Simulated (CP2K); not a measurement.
# Sulfur hexafluoride: bond lengths and angles

Sulfur hexafluoride (SF₆), its geometry optimised with PBE in CP2K.

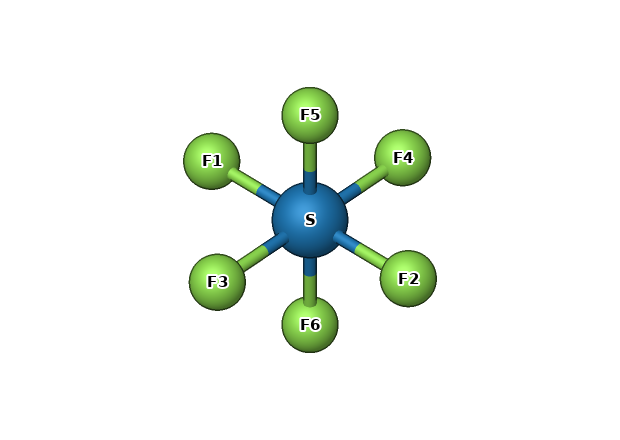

The atoms don't lie in one plane. All six bonds measure 1.589 Å. The six neighbours of S form an octahedron.

```
bond  length (Å)
F1–S       1.589
S–F2       1.589
S–F3       1.589
S–F4       1.589
S–F5       1.589
S–F6       1.589
```

| angle | degrees |
| --- | --- |
| F1–S–F2 | 180.0 |
| F1–S–F3 | 90.0 |
| F1–S–F4 | 90.0 |
| F1–S–F5 | 90.0 |
| F1–S–F6 | 90.0 |
| F2–S–F3 | 90.0 |
| F2–S–F4 | 90.0 |
| F2–S–F5 | 90.0 |
| F2–S–F6 | 90.0 |
| F3–S–F4 | 180.0 |
| F3–S–F5 | 90.0 |
| F3–S–F6 | 90.0 |
| F4–S–F5 | 90.0 |
| F4–S–F6 | 90.0 |
| F5–S–F6 | 180.0 |

Run time: 28 s on 2 threads of Arm Neoverse V2, shared host (CP2K, relaxation, PBE, F6S, 7 atoms, basis TZV2P-MOLOPT).
